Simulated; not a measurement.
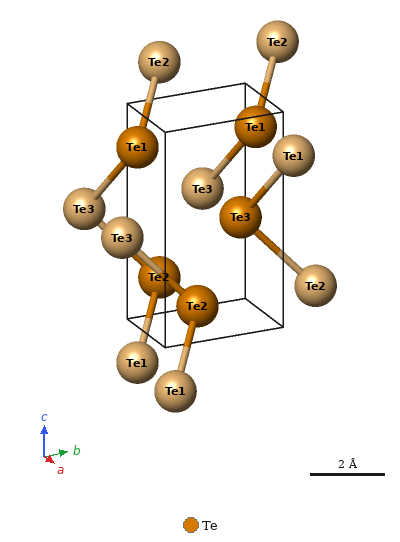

The structure as given in the input (ball-and-stick view of the cell of the calculation, seen slightly off an axis; neighbours outside the cell are drawn fainter; atoms are numbered from 1 in the order of the input). Near neighbours in the crystal (not all of them lie inside the picture): Te has 2 Te at 2.90 Å.

## Single-point calculation, with input and output: Te (part 1 of 2)

Te (P3₁21, 3 atoms in the cell), computed with DFT, PBE, plane waves, PAW, spin-orbit coupling.

The structure was built on a prototype by a generator; it need not be a known phase. Figures and captions count atoms from 1; the log counts them from 0 in places.

## Input file
```yaml
crystal:
  lattice:
    - [4.4411075167, -2.886749879936e-11, 0.0]
    - [-2.220553758325, 3.846111930415, 0.0]
    - [0.0, 0.0, 5.9670932771]
  atoms:
    - { symbol: Te, position: [0.2735482655, 0.0, 0.8333333333333] }
    - { symbol: Te, position: [0.0, 0.2735482655, 0.1666666666667] }
    - { symbol: Te, position: [0.7264517345, 0.7264517345, 0.5] }
basis:
  ecutwfc: 420
  ecutrho_ratio: 4
  xc_grid: 3
kpoints:
  mp_grid: { grid: [8, 8, 4] }
hamiltonian:
  xc: pbe
scf:
  occupations: { method: gaussian, width: 0.05 }
output:
  forces: true
  stress: true
  write_density: true
  write_potential: true
  elf: true
  volumetric_format: npy
magnetization:
  noncollinear: true
  spin_orbit: true
```

Launched with:
```bash
dft run input.yaml --threads 4 --pin off --max-ram 9216MiB --backend cpu --events-out ev --progress --plain --runs-dir out
```

## The program's output
```
Engine: dft, x86_64-unknown-linux-gnu
Pseudopotentials: kind: paw_fr
Pseudopotential: Te, paw_fr, valence charge 16, recommended cutoff 420 eV (normal), Te.paw#standard-fr
Functional definition: PBE
  parameter kappa = 0.804
  parameter beta = 0.06672455060314922
  exchange = pbe_x(kappa = kappa, mu = beta*pi^2/3)
  correlation = pbe_c(beta = beta)
non-collinear run that drives no moment, with spin-orbit: no starting moment large enough to seed its density (crystal.atoms[].spin), no starting occupations that ask for one, no magnetisation constraint and no magnetic field, so the semilocal B_xc is pinned to zero
Crystal: 3 atoms, lattice volume = 101.924 Å³
Basis set: ecut = 420 eV, 1993 PW (Γ), exchange–correlation on 90×90×120 points (27 copies of the dense FFT grid, shifted against one another)
Bands: 58, of which v1, the nominal top of the filled ones, is band 48 counted from 1 (47 counted from 0)
Symmetry: 6 space group operations + 6 with time reversal
Magnetic group: BNS 152.34 (UNI 1264), of the structure as read, at distance tolerance 4.7e-5 Å
k-points: 35 of 256 (time reversal used)
Projection manifold: j_resolved (fully-relativistic pseudo-atomic orbitals)
Non-local potential: Te, projectors of the file, l = 0: 2, l = 1: 4, l = 2: 4, l = 3: 4
PAW form: soft (Blöchl's): semilocal exchange-correlation on the pseudo side does not see the compensation charge
PAW one-centre angular grid: Te, 590 points (default); XC on 64 Gauss nodes
Initial density: superposition of atomic densities (chi_scale 0.1, normalization cell)
Initial wavefunctions: pseudopotential atomic-orbital guess
Functional: x = pbe(κ = 0.804, μ = 0.2195149727645171), c = pbe(β = 0.06672455060314922)
SCF iter   1: F=—  HF=-20948.059903 eV  |F-HF|=—  |Δ(HF+E_count)|=         —  Δρ=1.47e-2  dr2=1.63e-1  dr2_m=0.00e0 (ungated)  ethr=3.10e-3  |M|=0.00e0 ∫|m|=0.00e0 μB  |m|>n=0.0e0 m-floor=0.0e0 τ_xc=0.0e0  β_m=0.30  ⟨swp⟩=13.0  Hψ=11171  notcnv=0
preconditioner: auto → Resta (q_TF=auto, 2.406 Å⁻¹)  ε∞=4.3  [insulator: Δε(μ)=0.331 eV  Ē_g=8.604 eV  σ=0.050 eV  W_gap=1.00  n_scr=22 (ndim 8)  ℏωp=15.6 eV  f_vac=0.011  D(μ)=0.00/eV (n_scr^D=0)  ε∞_Penn≈4.3]
spin=Noncollinear: Resta preconditioning applied to the charge; magnetization (m_x, m_y, m_z) channels mix plain (no charge-response kernel on spin).
SCF iter   2: F=—  HF=-20948.052605 eV  |F-HF|=—  |Δ(HF+E_count)|=   7.30e-3  Δρ=1.10e-2  dr2=8.89e-2  dr2_m=0.00e0 (ungated)  ethr=3.39e-4  |M|=0.00e0 ∫|m|=0.00e0 μB  |m|>n=0.0e0 m-floor=0.0e0 τ_xc=0.0e0  β_m=0.65  ⟨swp⟩=1.4  Hψ=2446  notcnv=0  defer=35
SCF iter   3: F=—  HF=-20948.048199 eV  |F-HF|=—  |Δ(HF+E_count)|=   4.41e-3  Δρ=1.14e-3  dr2=1.29e-3  dr2_m=0.00e0 (ungated)  ethr=1.85e-4  |M|=0.00e0 ∫|m|=0.00e0 μB  |m|>n=0.0e0 m-floor=0.0e0 τ_xc=0.0e0  β_m=0.65  ⟨swp⟩=3.0  Hψ=2770  notcnv=0  defer=50
SCF iter   4: F=—  HF=-20948.048497 eV  |F-HF|=—  |Δ(HF+E_count)|=   2.98e-4  Δρ=3.93e-4  dr2=1.84e-4  dr2_m=0.00e0 (ungated)  ethr=2.69e-6  |M|=0.00e0 ∫|m|=0.00e0 μB  |m|>n=0.0e0 m-floor=0.0e0 τ_xc=0.0e0  β_m=0.83  ⟨swp⟩=3.0  Hψ=3592  notcnv=0  defer=50
SCF iter   5: F=—  HF=-20948.048658 eV  |F-HF|=—  |Δ(HF+E_count)|=   1.61e-4  Δρ=1.09e-4  dr2=1.87e-5  dr2_m=0.00e0 (ungated)  ethr=3.84e-7  |M|=0.00e0 ∫|m|=0.00e0 μB  |m|>n=0.0e0 m-floor=0.0e0 τ_xc=0.0e0  β_m=0.91  ⟨swp⟩=2.0  Hψ=2530  notcnv=0  defer=50
SCF iter   6: F=—  HF=-20948.048701 eV  |F-HF|=—  |Δ(HF+E_count)|=   4.31e-5  Δρ=2.33e-5  dr2=5.46e-7  dr2_m=0.00e0 (ungated)  ethr=3.90e-8  |M|=0.00e0 ∫|m|=0.00e0 μB  |m|>n=0.0e0 m-floor=0.0e0 τ_xc=0.0e0  β_m=0.96  ⟨swp⟩=2.0  Hψ=2542  notcnv=0  defer=50
SCF iter   7: F=-20948.048703 eV  HF=-20948.048703 eV  |F-HF|=3.12e-8  |Δ(HF+E_count)|=   1.43e-6  Δρ=4.09e-6  dr2=1.49e-8  dr2_m=0.00e0 (ungated)  ethr=2.08e-10  |M|=0.00e0 ∫|m|=0.00e0 μB  |m|>n=0.0e0 m-floor=0.0e0 τ_xc=0.0e0  ⟨swp⟩=16.8  Hψ=14977  notcnv=0
SCF 1 converged in 7 iterations: F = -20948.048703 eV  dr2 = 1.49e-8
  greatest PAW one-centre occupation: 0.998 electrons in one spin orbital (limit 2), on the Te atom at site 0 (counted from 0), in its partial waves of l = 2
```

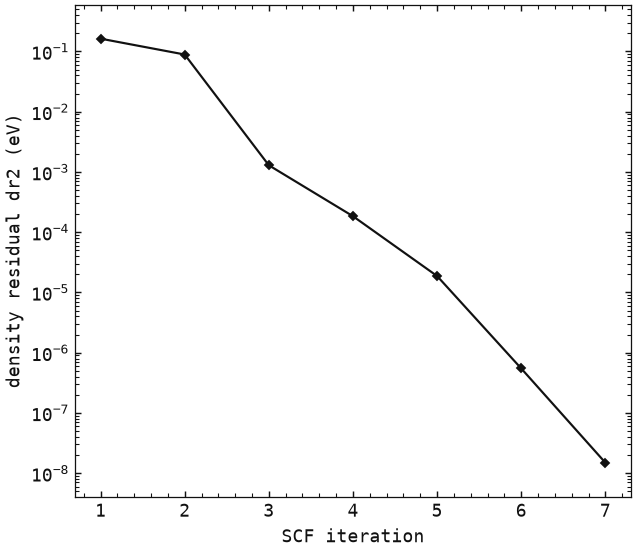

Convergence of the self-consistent field: density residual dr2 against the SCF iteration. The residual falls at every step.

```
SCF converged after 7 iterations
Magnetization: |M| = 0.0000 μB,  M = (+0.0000, +0.0000, +0.0000) μB
Absolute magnetization: 0.0000 μB (∫|m|)
  site 0: m = (+0.0000, +0.0000, +0.0000) μB, |m| = 0.0000 μB  (R = 1.19 Å)
  site 1: m = (+0.0000, +0.0000, +0.0000) μB, |m| = 0.0000 μB  (R = 1.19 Å)
  site 2: m = (+0.0000, +0.0000, +0.0000) μB, |m| = 0.0000 μB  (R = 1.19 Å)
Free energy (F): -20948.048703 eV
Harris-Foulkes:  -20948.048703 eV  (|F-HF|=3.12e-8)
Internal energy: -20948.048703 eV  (E = F + TS)
E sigma→0 (E₀):  -20948.048703 eV
Entropy (-TS):   -0.000000 eV (-0.000 meV/atom)
Fermi energy:    8.922087 eV
--- Per-component energies (eV) ---
  E_band       = -796.776387
  E_kinetic    = 540.774477
  E_local      = -3811.935979  (includes V_loc(G=0)·N_el)
  E_nonlocal   = -929.914591
  E_hartree    = 2427.242257
  E_xc         = -372.640294
  E_vxc        = -311.696761  (∫ρ·V_xc dr)
  E_paw        = -13994.782909  (= ΣΔE_a)
  E_vpaw       = -1138.483394  (= ΣTr[D̂ρ^β])
  E_aug_tail   = -0.000571  (compensation charges beyond the density's cutoff)
  E_ewald      = -4806.791094
  E_smearing   = -0.000000  (= −TS)
  E_closure    = -0.000000  (closes the sum)
  Σ components = -20948.048703   (vs F -20948.048703, Δ=0.00e0)
--- Forces (eV/Å), atoms counted from 1 ---
  atom   1  Te     0.04485740    -0.00000000     0.00000000
  atom   2  Te    -0.02242870     0.03884764     0.00000000
  atom   3  Te    -0.02242870    -0.03884764    -0.00000000
  max |Σ_I F_I| component: 6.94e-18 eV/Å
--- Stress (GPa, compression-positive) ---
        0.976767       0.000000      -0.000000
        0.000000       0.976767      -0.000000
       -0.000000      -0.000000       1.249978
  P = ⅓ Tr σ = 1.0678 GPa (10.678 kbar)
--- Band table (eV; the first three rows and the last of 35) ---
  k-point 0: bands = ["-29.3949", "-29.3949", "-29.3858", "-29.3858", "-29.3670", "-29.3670", "-29.2458", "-29.2458", "-29.2413", "-29.2413", "-29.2391", "-29.2391", "-27.9673", "-27.9673", "-27.9545", "-27.9545", "-27.9095", "-27.9095", "-27.8399", "-27.8399", "-27.8341", "-27.8341", "-27.8072", "-27.8072", "-27.7679", "-27.7679", "-27.7575", "-27.7575", "-27.7562", "-27.7562", "-4.7756", "-4.7756", "-1.5409", "-1.5409", "-1.5401", "-1.5401", "5.6194", "5.6194", "5.8131", "5.8131", "6.2633", "6.2633", "7.0954", "7.0954", "7.1802", "7.1802", "7.8765", "7.8765", "9.3034", "9.3034", "10.0200", "10.0200", "10.5192", "10.5192", "13.7716", "13.7716", "13.7738", "13.7738"]
  k-point 1: bands = ["-29.3985", "-29.3933", "-29.3880", "-29.3774", "-29.3718", "-29.3664", "-29.2463", "-29.2444", "-29.2437", "-29.2407", "-29.2392", "-29.2381", "-27.9758", "-27.9683", "-27.9523", "-27.9378", "-27.9182", "-27.9112", "-27.8447", "-27.8415", "-27.8319", "-27.8243", "-27.8136", "-27.8074", "-27.7670", "-27.7647", "-27.7588", "-27.7583", "-27.7572", "-27.7554", "-4.5553", "-4.5541", "-2.8664", "-2.8643", "-0.1840", "-0.1820", "5.1770", "5.1940", "5.9191", "5.9233", "6.0603", "6.5200", "7.0686", "7.2905", "7.3571", "7.5293", "7.7870", "7.9712", "9.0661", "9.1175", "9.5876", "9.6899", "9.9539", "9.9911", "13.1112", "13.1328", "14.2566", "14.2824"]
  k-point 2: bands = ["-29.3979", "-29.3979", "-29.3795", "-29.3795", "-29.3702", "-29.3702", "-29.2455", "-29.2455", "-29.2426", "-29.2426", "-29.2381", "-29.2381", "-27.9760", "-27.9760", "-27.9342", "-27.9342", "-27.9219", "-27.9219", "-27.8453", "-27.8453", "-27.8226", "-27.8226", "-27.8143", "-27.8143", "-27.7628", "-27.7628", "-27.7607", "-27.7607", "-27.7563", "-27.7563", "-3.9048", "-3.9048", "-3.9028", "-3.9028", "0.5128", "0.5128", "4.7400", "4.7400", "5.9868", "5.9868", "6.3088", "6.3088", "7.3512", "7.3512", "7.5995", "7.5995", "7.9561", "7.9561", "9.1002", "9.1002", "9.1791", "9.1791", "9.4183", "9.4183", "12.7744", "12.7744", "14.0118", "14.0118"]
  k-point 34: bands = ["-29.3982", "-29.3981", "-29.3781", "-29.3780", "-29.3703", "-29.3702", "-29.2462", "-29.2462", "-29.2451", "-29.2450", "-29.2342", "-29.2342", "-27.9756", "-27.9756", "-27.9333", "-27.9332", "-27.9221", "-27.9214", "-27.8396", "-27.8395", "-27.8261", "-27.8245", "-27.8166", "-27.8164", "-27.7675", "-27.7672", "-27.7659", "-27.7650", "-27.7485", "-27.7483", "-3.0238", "-3.0217", "-2.8658", "-2.8628", "-1.3799", "-1.3789", "3.3986", "3.4109", "3.8792", "3.8919", "3.9304", "3.9863", "7.5703", "7.6330", "8.1256", "8.1603", "8.7621", "8.7656", "9.2467", "9.2574", "9.9194", "9.9338", "10.3554", "10.3674", "14.2728", "14.2833", "14.7067", "14.7079"]
```

## File rho_z.tsv
```
# z_ang	rho[e/angstrom^3]	m_x[e/angstrom^3]	m_y[e/angstrom^3]	m_z[e/angstrom^3]	m_norm[e/angstrom^3]
# format = dft-planar-average/11
# lattice	4.441107517	-0.000000000	0.000000000
# lattice	-2.220553758	3.846111930	0.000000000
# lattice	0.000000000	0.000000000	5.967093277
# sites	3
# site	52	1.214857258	-0.000000000	4.972577731
# site	52	-0.607428629	1.052097247	0.994515546
# site	52	1.613125129	2.794014683	2.983546639
0.000000	1.927669e-1	0.000000e0	0.000000e0	0.000000e0	0.000000e0
0.149177	2.015486e-1	0.000000e0	0.000000e0	0.000000e0	0.000000e0
0.298355	2.422634e-1	0.000000e0	0.000000e0	0.000000e0	0.000000e0
0.447532	3.467321e-1	0.000000e0	0.000000e0	0.000000e0	0.000000e0
0.596709	5.213729e-1	0.000000e0	0.000000e0	0.000000e0	0.000000e0
0.745887	7.193978e-1	0.000000e0	0.000000e0	0.000000e0	0.000000e0
0.895064	8.622216e-1	0.000000e0	0.000000e0	0.000000e0	0.000000e0
1.044241	8.850483e-1	0.000000e0	0.000000e0	0.000000e0	0.000000e0
```

Cost: the run behind this (3 atoms in its input) took 17 s of wall time on 4 threads of AMD EPYC 7R43 (Zen 3), with a peak memory of 0.98 GiB. The host was shared, and the program was a development build.
